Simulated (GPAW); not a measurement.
# Band structures of CdI₂ and HgI₂

CdI₂ and HgI₂ in single layers of one structure, both calculated in GPAW with the LDA functional. They differ in one element alone, Cd and Hg, which stand in one column of the periodic table. Each panel has its zero at its own valence-band top.

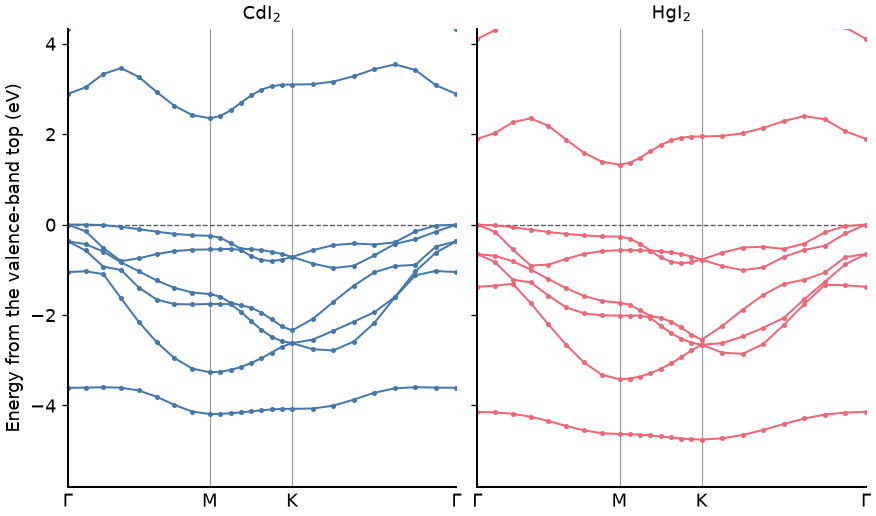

```
compound  a (Å)  gap on the path (eV)      kind  valence top  conduction bottom
    CdI₂   4.16                  2.35  indirect            Γ                  M
    HgI₂   4.19                  1.32  indirect            Γ                  M
```

From CdI₂ to HgI₂ the gap falls, from 2.35 to 1.32 eV. Both gaps are indirect on this path. Spin–orbit coupling is left out, which matters most for the heaviest of them.

Wall times in the study that this comes from, which may hold more runs than are used here (GPAW, LDA, 3 atoms, cutoff 450 eV), on shared hosts:

| run | formula | k-mesh | hardware | wall time |
| --- | --- | --- | --- | --- |
| SCF | CdI2 | 9×9×1 | 4 MPI ranks of Arm Neoverse V1 | 10 s |
| bands | CdI2 | – | 4 MPI ranks of Arm Neoverse V1 | 14 s |
| SCF | HgI2 | 9×9×1 | 8 MPI ranks of Intel Xeon 6975P-C (Granite Rapids) | 9.9 s |
| bands | HgI2 | – | 8 MPI ranks of Intel Xeon 6975P-C (Granite Rapids) | 12 s |

Each time is that of one step. Some steps read the files of earlier runs, which need not all be listed here.
